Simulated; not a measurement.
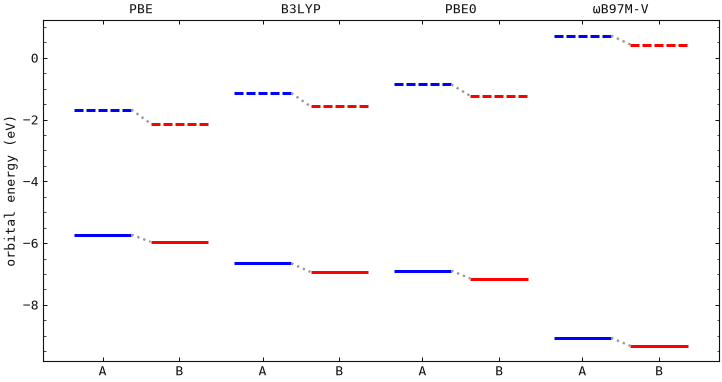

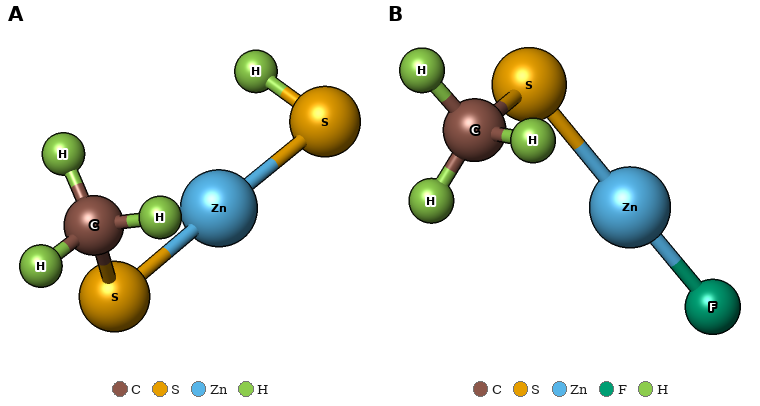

One change: A, CH₄S₂Zn (SMILES C[S][Zn][SH]), becomes B, CH₃FSZn (SMILES C[S][Zn][F]). SH on Zn is replaced by F. HOMO (solid) and LUMO (dashed) computed in def2-TZVPP at PBE0-D4/def2-TZVP geometries, both minima by their frequencies, gas phase. Empty levels above zero depend strongly on the basis.

> What does the change do to HOMO and LUMO?

PBE: the HOMO falls by 0.23 eV, the LUMO falls by 0.45 eV, and the separation goes from 4.05 to 3.83 eV. B3LYP: the HOMO falls by 0.28 eV, the LUMO falls by 0.43 eV, and the separation goes from 5.52 to 5.36 eV. PBE0: the HOMO falls by 0.26 eV, the LUMO falls by 0.38 eV, and the separation goes from 6.03 to 5.92 eV. ωB97M-V: the HOMO falls by 0.26 eV, the LUMO falls by 0.29 eV, and the separation goes from 9.79 to 9.76 eV.

> Do the functionals agree on the effect?

They agree on the direction for both levels; the HOMO shift lies between −0.28 and −0.23 eV and the LUMO shift between −0.45 and −0.29 eV, while the separations themselves differ by up to 5.9 eV between functionals.

Caveats: one conformer of each flexible molecule.
